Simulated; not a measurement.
## NiBi in the NiAs structure: parallel and opposed starts

Several magnetic starts are tried on NiBi in the NiAs structure.

Program: an electronic-structure code. Level of theory: PBE with U = 4.8 eV on Ni d, ortho-atomic projectors; plane waves, U on orthogonalised atomic orbitals unless named otherwise, collinear spin, no spin–orbit coupling. Results are calculated unless marked as measured.

## (1) The starting structure

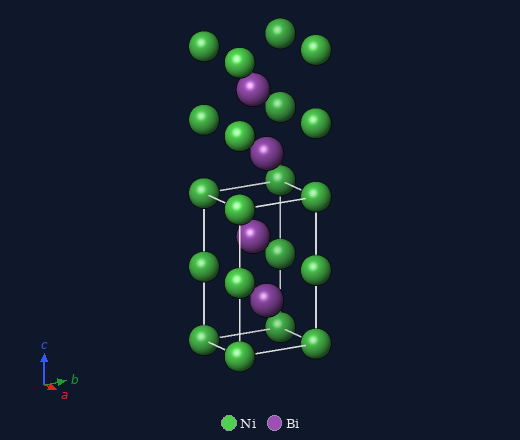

Start, viewed slightly off an axis; nickel green, bismuth purple. 1×1×2 cells are drawn. Some periodic images of atoms are drawn too.

Structure file:

```cif
data_structure
_symmetry_space_group_name_H-M 'P6_3/mmc'
_symmetry_Int_Tables_number 194
_cell_length_a 4.0436
_cell_length_b 4.0436
_cell_length_c 5.2526
_cell_angle_alpha 90.000
_cell_angle_beta 90.000
_cell_angle_gamma 120.000
_cell_volume 74.38
loop_
_atom_site_label
_atom_site_type_symbol
_atom_site_symmetry_multiplicity
_atom_site_Wyckoff_symbol
_atom_site_fract_x
_atom_site_fract_y
_atom_site_fract_z
_atom_site_occupancy
Ni1 Ni 2 a 0.00000 0.00000 0.00000 1
Bi1 Bi 2 c 0.33333 0.66667 0.25000 1
```

This cell was built for the study (NiAs prototype, lattice guessed from radii), not taken from an experiment; the compound need not form in this structure.

The cell was relaxed beforehand under PBEsol with U = 6 eV on Ni d, ortho-atomic projectors, from parallel moments.

## (2) Which atoms carry moments

One run in the crystal's own cell, under PBE with U = 4.8 eV on Ni d, ortho-atomic projectors, shows which elements keep a moment. Transition or f elements with 0.3 μB or more enter the spin model; moments induced on other atoms do not.

File input.yaml:

```yaml
crystal:
  lattice:
    - [4.043586524, 0.0, 0.0]
    - [-2.021793262, 3.501848652, 0.0]
    - [0.0, 0.0, 5.25263773]
  atoms:
    - { symbol: Ni, position: [0.0, 0.0, 0.0], spin: 1.0 }
    - { symbol: Ni, position: [0.0, 0.0, 0.5], spin: 1.0 }
    - { symbol: Bi, position: [0.333333333, 0.666666667, 0.25] }
    - { symbol: Bi, position: [0.666666667, 0.333333333, 0.75] }
magnetization:
  spin_polarized: true
kpoints:
  mp_grid: { grid: [11, 11, 8] }
hamiltonian:
  xc: pbe
  hubbard:
    sites: [{ species: Ni, l: d, u_eff: 4.8 }]
    projectors: ortho-atomic
scf:
  occupations: { method: fermi_dirac, width: 0.1 }
output:
  eigenvalues: true
```

Launch:

```bash
dft run input.yaml --threads 4 --pin off --max-ram 8192MiB --backend cpu --events-out ev --progress --plain --runs-dir out
```

Numbers of over 12 decimals in the logs are rounded to 6 here.

The log of the run:

```text
Engine: dft, aarch64-unknown-linux-gnu
Pseudopotentials: kind: paw
Pseudopotential: Ni, paw, valence charge 18, recommended cutoff 420 eV (normal), Ni.paw
Pseudopotential: Bi, paw, valence charge 15, recommended cutoff 420 eV (normal), Bi.paw
Functional definition: PBE
  parameter kappa = 0.804
  parameter beta = 0.066725
  exchange = pbe_x(kappa = kappa, mu = beta*pi^2/3)
  correlation = pbe_c(beta = beta)
Crystal: 4 atoms, lattice volume = 74.377 Å³
Basis set: ecut = 420 eV, 1433 PW (Γ)
Bands: 41, of which v1, the nominal top of the filled ones, is band 33 counted from 1 (32 counted from 0)
Symmetry: 24 space group operations
Space group: P63/mmc (ITA 194), of the structure as read, at distance tolerance 4.2e-5 Å
Magnetic group: BNS 194.263 (UNI 1493), of the structure as read, at distance tolerance 4.2e-5 Å
k-points: 80 of 968
Non-local potential: Ni, projectors of the file, l = 0: 3, l = 1: 2, l = 2: 3, l = 3: 1
Non-local potential: Bi, projectors of the file, l = 0: 2, l = 1: 2, l = 2: 2, l = 3: 2
PAW form: soft (Blöchl's): semilocal exchange-correlation on the pseudo side does not see the compensation charge
PAW one-centre angular grid: Ni, 590 points (default); XC on 64 Gauss nodes
PAW one-centre angular grid: Bi, 590 points (default); XC on 64 Gauss nodes
Initial density: superposition of atomic densities (chi_scale 0.1, normalization cell)
Starting moments: Σ|m| = 2 μB on 2 of 4 sites
Initial wavefunctions: pseudopotential atomic-orbital guess
Functional: x = pbe(κ = 0.804, μ = 0.219515), c = pbe(β = 0.066725)
SCF iter   1: F=—  HF=-36472.877512 eV  |F-HF|=—  |Δ(HF+E_count)|=         —  Δρ=1.71e-1 (↑4.95e-2 ↓1.71e-1)  dr2=3.19e1  dr2_m=2.67e0  M=0.202 μB ∫|m|=0.330 μB  β_m=0.30  ethr=3.10e-3  ⟨swp⟩=7.1  Hψ=26030  notcnv=0  defer=17
preconditioner: auto → Kerker (q_TF=auto, 2.674 Å⁻¹)  [metal: Δε(μ)=0.039 eV  Ē_g=16.726 eV  σ=0.100 eV  W_gap=0.10  n_scr=22 (ndim 8)  ℏωp=30.4 eV  f_vac=0.000  D(μ)=1.36/eV (n_scr^D=8)]
spin=Collinear: Kerker preconditioning applied to the charge; magnetization (m = ρ↑ − ρ↓) channel mixes plain (no charge-response kernel on spin).
SCF iter   2: F=—  HF=-36469.569500 eV  |F-HF|=—  |Δ(HF+E_count)|=    3.31e0  Δρ=4.61e-2 (↑3.55e-2 ↓4.61e-2)  dr2=3.09e0  dr2_m=8.52e-1  M=0.364 μB ∫|m|=0.549 μB  β_m=0.30  ethr=3.10e-3  ⟨swp⟩=3.8  Hψ=15212  notcnv=0  defer=299
SCF iter   3: F=—  HF=-36469.134681 eV  |F-HF|=—  |Δ(HF+E_count)|=   4.35e-1  Δρ=4.22e-2 (↑2.29e-2 ↓4.22e-2)  dr2=2.38e0  dr2_m=5.58e-1  M=0.288 μB ∫|m|=0.458 μB  β_m=0.30  ethr=3.10e-3  ⟨swp⟩=2.1  Hψ=8793  notcnv=0  defer=269
[...]
iter 16 did not close the SCF: its close was put off for a magnetic moment that had not settled (scf_convergence_deferred on its scf_iter line)
SCF iter  16: F=-36468.671687 eV  HF=-36468.671687 eV  |F-HF|=9.00e-9  |Δ(HF+E_count)|=   3.03e-7  Δρ=3.77e-6 (↑3.77e-6 ↓1.70e-6)  dr2=1.51e-8  dr2_m=1.21e-9  M=0.000 μB ∫|m|=0.000 μB  β_m=0.99  ethr=1.52e-10  ⟨swp⟩=10.2  Hψ=27180  notcnv=0
SCF iter  17: F=-36468.671687 eV  HF=-36468.671687 eV  |F-HF|=4.37e-11  |Δ(HF+E_count)|=  9.24e-10  Δρ=4.01e-7 (↑4.01e-7 ↓3.99e-7)  dr2=7.59e-10  dr2_m=7.81e-12  M=0.000 μB ∫|m|=0.000 μB  ethr=2.29e-11  ⟨swp⟩=1.2  Hψ=14959  notcnv=0
SCF 1 converged in 17 iterations: F = -36468.671687 eV  dr2 = 7.59e-10
[...]
WARN: the starting moments were not kept: the SCF closed with an absolute magnetisation of 3.0e-6 μB, where they sum to 2 μB in size (2 sites). That is at most 0.1 of that sum. Measured as dr2_m measures the in/out step, that magnetisation stands 1.5e-12 eV from none, at or under the dr2_threshold of 1.0e-7 eV: it is no larger than a step whose dr2_m would equal this threshold. The system may hold no moment; this SCF [...]
SCF converged after 17 iterations
Magnetization: 0.0000 μB (33.0000 up, 33.0000 down)
Absolute magnetization: 0.0000 μB (∫|ρ↑−ρ↓|, with the PAW one-centre terms)
Spin contamination: 0.0000 ħ² per cell (⟨S²⟩ above its minimum at these occupations)
Per-site moments (μB) at R_I (Å): [(-1.8254887887733473e-9, 1.083357), (-1.8254887851040628e-9, 1.083357), (-2.1400884149592765e-7, 1.104898), (-2.1400884161484488e-7, 1.104898)]
Free energy (F): -36468.671687 eV
Harris-Foulkes:  -36468.671687 eV  (|F-HF|=4.37e-11)
Internal energy: -36468.611695 eV  (E = F + TS)
E sigma→0 (E₀):  -36468.641691 eV
Entropy (-TS):   -0.059993 eV (-14.998 meV/atom)
Fermi energy:    15.209746 eV
--- Per-component energies (eV) ---
  E_band       = -714.281227
  E_kinetic    = 1186.560840
  E_local      = -11261.370202  (includes V_loc(G=0)·N_el)
  E_nonlocal   = 2420.171666
  E_hartree    = 4577.766382
  E_xc         = -471.732787
  E_vxc        = -507.190991  (∫ρ·V_xc dr)
  E_hubbard    = 3.567555  (on-site DFT+U / exact-exchange correction)
  E_vhub       = -36.873241  (the Hubbard potential's part of the band-sum identity)
  E_paw        = -24613.329033  (= ΣΔE_a)
  E_vpaw       = -1671.113589  (= ΣTr[D̂ρ^β])
  E_aug_tail   = 0.000160  (compensation charges beyond the density's cutoff)
  E_ewald      = -8310.246275
  E_smearing   = -0.059993  (= −TS)
  E_closure    = 0.000000  (closes the sum)
  Σ components = -36468.671687   (vs F -36468.671687, Δ=0.00e0)
--- Band table (eV; the first three rows and the last of 160) ---
  k-point 0 ↑: bands = [... 29 lower, 13.5965, 14.9016, 16.4722, 16.4722, 18.0142, 18.0142, 18.4678, 19.6377, ... 4 higher]
  k-point 1 ↑: bands = [... 29 lower, 13.4863, 14.8059, 16.6054, 16.6054, 18.0051, 18.0051, 18.6454, 18.6958, ... 4 higher]
  k-point 2 ↑: bands = [... 29 lower, 13.2256, 14.6105, 16.9320, 16.9320, 17.4559, 17.9655, 17.9655, 19.1318, ... 4 higher]
  k-point 79 ↓: bands = [... 29 lower, 12.7931, 13.4530, 13.4530, 13.8000, 13.8000, 19.7849, 19.7849, 22.2711, ... 4 higher]
Occupation matrices written to <dir>
```

The job ended after 12 s (4 threads of Arm Neoverse V2, shared host; peak memory 0.7 GiB).

No atom keeps a moment above 0.05 μB.

The run ends non-magnetic; no element reaches 0.3 μB.

## (3) Parallel+ start

The parallel start is run again with a narrower occupation width, which is kinder to small moments.

input.yaml, as its differences from that of step 2:

```diff
@@ -20,3 +20,3 @@
 scf:
-  occupations: { method: fermi_dirac, width: 0.1 }
+  occupations: { method: fermi_dirac, width: 0.08 }
 output:
```

The log of the run:

```text
[...]
Crystal: 4 atoms, lattice volume = 74.377 Å³
Basis set: ecut = 420 eV, 1433 PW (Γ)
Bands: 41, of which v1, the nominal top of the filled ones, is band 33 counted from 1 (32 counted from 0)
Symmetry: 24 space group operations
[...]
k-points: 80 of 968
[...]
Starting moments: Σ|m| = 2 μB on 2 of 4 sites
[...]
SCF iter   1: F=—  HF=-36472.869474 eV  |F-HF|=—  |Δ(HF+E_count)|=         —  Δρ=1.71e-1 (↑4.95e-2 ↓1.71e-1)  dr2=3.19e1  dr2_m=2.67e0  M=0.202 μB ∫|m|=0.329 μB  β_m=0.30  ethr=3.10e-3  ⟨swp⟩=7.0  Hψ=25964  notcnv=0  defer=19
[...]
SCF iter  17: F=-36468.660877 eV  HF=-36468.660877 eV  |F-HF|=1.46e-11  |Δ(HF+E_count)|=   3.01e-9  Δρ=4.05e-7 (↑3.90e-7 ↓4.05e-7)  dr2=7.89e-10  dr2_m=3.85e-12  M=-0.000 μB ∫|m|=0.000 μB  ethr=2.30e-11  ⟨swp⟩=1.2  Hψ=14790  notcnv=0
SCF 1 converged in 17 iterations: F = -36468.660877 eV  dr2 = 7.89e-10
[...]
SCF converged after 17 iterations
Magnetization: -0.0000 μB (33.0000 up, 33.0000 down)
Absolute magnetization: 0.0000 μB (∫|ρ↑−ρ↓|, with the PAW one-centre terms)
[...]
Per-site moments (μB) at R_I (Å): [(-2.2322770023205086e-7, 1.083357), (-2.232277002317287e-7, 1.083357), (-1.56611399373412e-7, 1.104898), (-1.566113992462125e-7, 1.104898)]
Free energy (F): -36468.660877 eV
[...]
Internal energy: -36468.622399 eV  (E = F + TS)
E sigma→0 (E₀):  -36468.641638 eV
Entropy (-TS):   -0.038479 eV (-9.620 meV/atom)
Fermi energy:    15.208559 eV
[...]
--- Band table (eV; the first three rows and the last of 160) ---
  k-point 0 ↑: bands = [... 29 lower, 13.5992, 14.9036, 16.4723, 16.4723, 18.0149, 18.0149, 18.4679, 19.6386, ... 4 higher]
  k-point 1 ↑: bands = [... 29 lower, 13.4889, 14.8077, 16.6056, 16.6056, 18.0058, 18.0058, 18.6455, 18.6959, ... 4 higher]
  k-point 2 ↑: bands = [... 29 lower, 13.2282, 14.6121, 16.9323, 16.9323, 17.4558, 17.9662, 17.9662, 19.1321, ... 4 higher]
  k-point 79 ↓: bands = [... 29 lower, 12.7948, 13.4553, 13.4553, 13.8022, 13.8022, 19.7853, 19.7853, 22.2712, ... 4 higher]
Occupation matrices written to <dir>
```

Run time: 13 s. Hardware: 4 threads; peak memory 0.7 GiB.

No atom keeps a moment above 0.05 μB.

The run ends non-magnetic.

## (4) Compensated +− start

Some crystals lose a parallel moment but keep an opposed one, so this pattern is tried.

input.yaml, the sections that differ from step 3:

```yaml
crystal:
  lattice:
    - [4.043586524, 0.0, 0.0]
    - [-2.021793262, 3.501848652, 0.0]
    - [0.0, 0.0, 5.25263773]
  atoms:
    - { symbol: Ni, position: [0.0, 0.0, 0.0], spin: 1.0 }
    - { symbol: Ni, position: [0.0, 0.0, 0.5], spin: -1.0 }
    - { symbol: Bi, position: [0.333333333, 0.666666667, 0.25] }
    - { symbol: Bi, position: [0.666666667, 0.333333333, 0.75] }
output:
  eigenvalues: true
  write_density: true
  write_potential: true
  elf: true
  volumetric_format: npy
# magnetization, kpoints, hamiltonian, scf: as in step 3
```

The log of the run:

```text
[...]
Crystal: 4 atoms, lattice volume = 74.377 Å³
Basis set: ecut = 420 eV, 1433 PW (Γ)
Bands: 41, of which v1, the nominal top of the filled ones, is band 33 counted from 1 (32 counted from 0)
Symmetry: 12 space group operations
[...]
k-points: 110 of 968
[...]
Starting moments: Σ|m| = 2 μB on 2 of 4 sites
[...]
k-point 1 ↑: bands = [... 29 lower, 13.4889, 14.8077, 16.6056, 16.6056, 18.0058, 18.0058, 18.6455, 18.6959, ... 4 higher]
  k-point 2 ↑: bands = [... 29 lower, 13.2282, 14.6121, 16.9323, 16.9323, 17.4558, 17.9662, 17.9662, 19.1321, ... 4 higher]
  k-point 109 ↓: bands = [... 29 lower, 12.7949, 13.4553, 13.4553, 13.8022, 13.8022, 19.7853, 19.7853, 22.2712, ... 4 higher]
Occupation matrices written to <dir>
[key lines of the parts left out:]
SCF converged after 19 iterations
Magnetization: 0.0000 μB (33.0000 up, 33.0000 down)
Free energy (F): -36468.660877 eV
Fermi energy:    15.208562 eV
```

It took 47 s on 4 threads; peak memory 1 GiB; 3.1 min of CPU time.

No atom keeps a moment above 0.05 μB.

The run ends non-magnetic.

## (5) Compensated q=(0,1/2,0) +−+− start

Some crystals lose a parallel moment but keep an opposed one, so this pattern is tried.

input.yaml, the sections that differ from step 4:

```yaml
crystal:
  lattice:
    - [4.043586524, 0.0, 0.0]
    - [-4.043586524, 7.003697304, 0.0]
    - [0.0, 0.0, 5.25263773]
  atoms:
    - { symbol: Ni, position: [0.0, 0.0, 0.0], spin: 1.0 }
    - { symbol: Ni, position: [0.0, 0.5, 0.0], spin: -1.0 }
    - { symbol: Ni, position: [0.0, 0.0, 0.5], spin: 1.0 }
    - { symbol: Ni, position: [0.0, 0.5, 0.5], spin: -1.0 }
    - { symbol: Bi, position: [0.333333333, 0.3333333335, 0.25] }
    - { symbol: Bi, position: [0.333333333, 0.8333333335, 0.25] }
    - { symbol: Bi, position: [0.666666667, 0.1666666665, 0.75] }
    - { symbol: Bi, position: [0.666666667, 0.6666666665, 0.75] }
kpoints:
  mp_grid: { grid: [12, 6, 8] }
output:
  eigenvalues: true
# magnetization, hamiltonian, scf: as in step 4
```

The log of the run:

```text
[...]
Crystal: 8 atoms, lattice volume = 148.755 Å³
Basis set: ecut = 420 eV, 2891 PW (Γ)
Bands: 82, of which v1, the nominal top of the filled ones, is band 66 counted from 1 (65 counted from 0)
Symmetry: 8 space group operations
[...]
k-points: 125 of 576
[...]
Starting moments: Σ|m| = 4 μB on 4 of 8 sites
[...]
k-point 1 ↑: bands = [... 62 lower, 13.8319, 14.6498, 14.8042, 16.6054, 16.6054, 16.9974, 18.0053, 18.0053, ... 12 higher]
  k-point 2 ↑: bands = [... 62 lower, 14.3258, 14.6091, 15.3062, 16.9321, 16.9321, 17.4559, 17.7920, 17.8006, ... 12 higher]
  k-point 124 ↓: bands = [... 62 lower, 13.5650, 13.5650, 14.0526, 14.0526, 14.0526, 14.0526, 19.1420, 19.1420, ... 12 higher]
Occupation matrices written to <dir>
[key lines of the parts left out:]
SCF converged after 17 iterations
Magnetization: 0.0000 μB (66.0000 up, 66.0000 down)
Free energy (F): -72937.323851 eV
Fermi energy:    15.209569 eV
```

It took 2.6 min on 4 threads; peak memory 3.3 GiB; 10 min of CPU time.

No atom keeps a moment above 0.05 μB.

The run ends non-magnetic.

## (6) Outcome

| Property | Result |
| --- | --- |
| start “parallel ++” | non-magnetic |
| start “compensated +−” | non-magnetic |
| start “compensated q=(0,1/2,0) +−+−” | non-magnetic |

**Reading.** NiBi in the NiAs structure keeps no moment at this level from any start that finished. The cell was built from a prototype and relaxed; a distortion that needs a larger cell, or another structure that the compound may prefer, is not captured.

[Logs and program files are shortened in this print: banners, set-up blocks, solver, clock and traceback lines can be left out without a mark of their own.]

[Logs are printed without paths, hosts, clocks, repeated set-up lines and the standing remarks that a program may print on its own settings, such as how far it seeks lower states.]

[Hosts, paths, dates, database ids (printed as entryN), source tags and the programs' standing remarks are cut or masked in the printed files.]

[Where a cell is said to come from a database of computed structures, the database is the Materials Project.]
